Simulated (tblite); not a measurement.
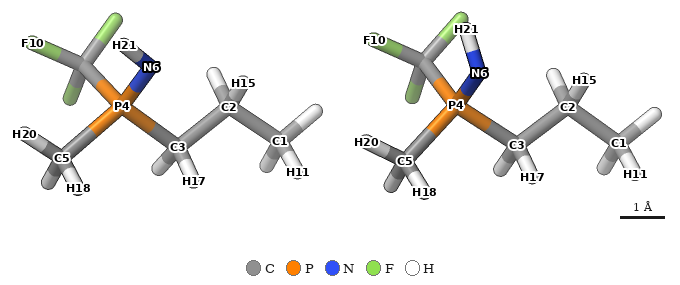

Two geometries of C5H11F3NP, drawn at one scale. One is the start of a relaxation, the other its converged end. The picture is a stick view, seen at a tilt.

The calculation used GFN2-xTB geometry optimisation, gas phase in tblite. 

### Which one is relaxed?

The left one is the relaxed one. Over 77 geometry steps the energy falls by 146.1 kJ/mol. The largest move after the best rigid fit is that of an H atom, 0.53 Å. Largest moves by element: H 0.53 Å, N 0.39 Å, F 0.22 Å, P 0.20 Å, C 0.12 Å. Some distances before and after: C–P 1.726 → 1.924 Å, N–P 1.737 → 1.547 Å, C–P 1.778 → 1.842 Å, C–P 1.794 → 1.820 Å. Bond angles that change, for instance: C–P–N 106.2° → 123.2°, C–P–C 107.8° → 96.9°, P–N–H 108.6° → 117.5°. Groups turn about N–P by about 65°. The run took 0.65 s on 1 thread of Arm Neoverse V1, on a shared host.
